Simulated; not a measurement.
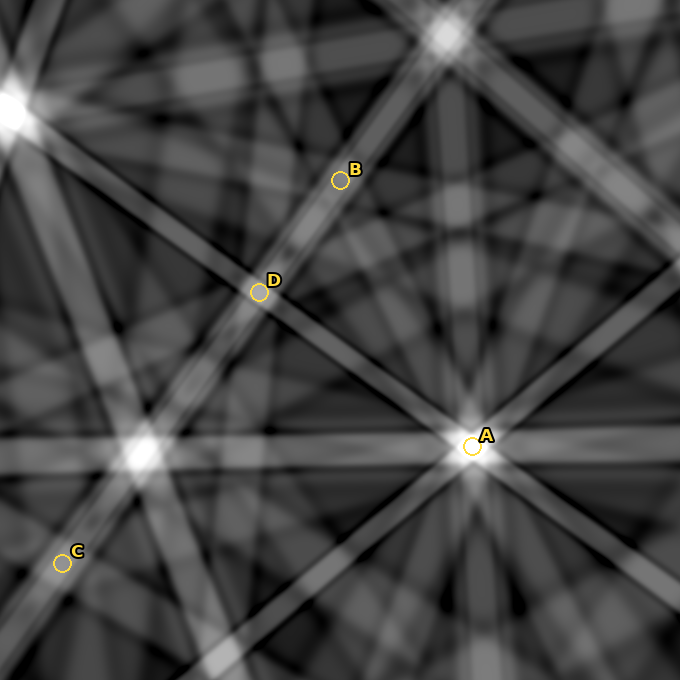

Simulated Kikuchi (electron backscatter) pattern at 10 kV: kinematic bands of width 2θ(Bragg) in gnomonic projection, seen from the camera side; the frame spans ±31° from its centre. Crystal: CmSe, space group P4_2/mmc (No. 131), a = 4.321 Å, c = 7.728 Å. Structure: coordinates from a relaxation at fixed volume with the program, DFT PBE, scalar-relativistic, plane waves, PAW; the starting structure was generated, so it need not be a known form of this composition.

Pole A is [111] and pole B is [102].

Question: Index the poles C and D.

Answer: C is [301], 38.9° from A and 43.6° from B. D is [101], 26.0° from A and 13.6° from B.

Question: Which band joins A and D, and how wide is it?

Answer: It comes from the planes common to both zones. The strongest order is 1 0 -1 with d = 3.771 Å, so the band is 2θ = 1.9° wide (λ = 0.1220 Å).

Cost: the PBE fixed-volume relaxation behind this (4 atoms in its input) took 2 min (wall time) on 2 threads (processor not recorded). The program was a development build.
